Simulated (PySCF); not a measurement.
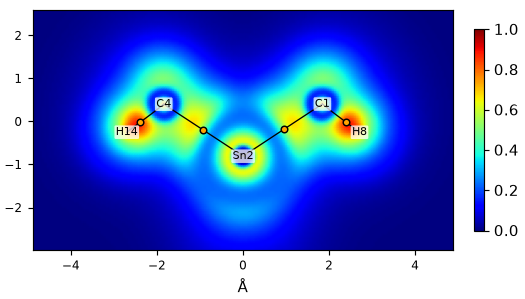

*C₃H₉ClSn, SMILES `C[Sn](C)(C)Cl`. Localised orbital locator (LOL) in the plane of C1, Sn2, C4, H8 and H14, with bond paths and bond critical points (dots).*

Level of theory: PBE/def2-TZVP (PySCF), at a geometry from GFN2-xTB. Core potentials replace the inner electrons of Sn; spin–orbit coupling isn't included. No frequency check shows the geometry to be a minimum. GFN2-xTB bond lengths at metals and heavier atoms can be off by up to 0.1 Å and shapes distorted, which carries into these values.

Input

```python
import numpy as np
from pyscf import gto, scf, dft
from pyscf.scf import atom_ks, atom_hf
from scipy.linalg import block_diag

def solve(mol, dm0=None, hcore=None):
    mf = (dft.UKS if mol.spin else dft.RKS)(mol, xc='pbe')
    mf.grids.level = 3
    mf = mf.density_fit(auxbasis='def2-universal-jkfit')
    mf.conv_tol, mf.max_cycle = 1e-8, 80
    if hcore is not None:
        mf.get_hcore = lambda *args: hcore
    mf.kernel(dm0)
    if not mf.converged:
        mf = mf.newton().run(mf.mo_coeff, mf.mo_occ, max_cycle=30)
    assert mf.converged, 'SCF not converged'
    return mf

mol = gto.M(atom='''
C      0.81969     1.65066     1.34573
Sn     0.24841    -0.00028     0.00093
C      0.81220    -1.99207     0.76136
C      0.83555     0.33619    -2.09700
Cl    -2.08526     0.00356    -0.00865
H      1.89880     1.72258     1.41172
H      0.42009     2.58330     0.96508
H      0.40087     1.47064     2.33622
H      1.89097    -2.08535     0.80085
H      0.41342    -2.12607     1.75759
H      0.40910    -2.75724     0.10834
H      1.91537     0.35189    -2.18501
H      0.43965     1.28286    -2.43783
H      0.43607    -0.45774    -2.71706
''', basis='def2-tzvp', ecp={'Sn': 'def2-tzvp'}, charge=0, spin=0, verbose=4)
mf = solve(mol)
mf.analyze()
# spherically averaged free atoms, for the promolecule
atom_ks.AtomSphAverageRKS.init_guess_by_vsap = lambda self, mol=None: self.init_guess_by_minao(mol)  # core potentials
atm = atom_ks.get_atm_nrks(mol, xc='pbe')
pro = block_diag(*[(atm[a[0]][2] * atm[a[0]][3]) @ atm[a[0]][2].T for a in mol._atom])
np.savez('result.npz', e=mf.e_tot, c=mf.mo_coeff, occ=mf.mo_occ, eps=mf.mo_energy, pro=pro, dip=mf.dip_moment(verbose=0), s2=mf.spin_square()[0])
```

Run with:

```sh
OMP_NUM_THREADS=1 python input.py
```

The run took 34 s on 1 thread of Intel(R) Xeon(R) 6975P-C (Granite Rapids), on a shared host, peak memory 0.78 GiB.

Partitions, critical points and surface values were worked out afterwards from this run's density.

What values does LOL take at the bond critical points in this plane?

Answer. C1–H8: about 0.88; C4–H14: about 0.88; C1–Sn2: about 0.50; Sn2–C4: about 0.50. Values above 0.5 mark slow, localised electrons, as in shared pairs; low values at a critical point mark a polar or closed-shell contact whose critical point lies between the shells.

Where along C1–H8 does the critical point lie?

Answer. 0.70 Å from C1 and 0.39 Å from H8.
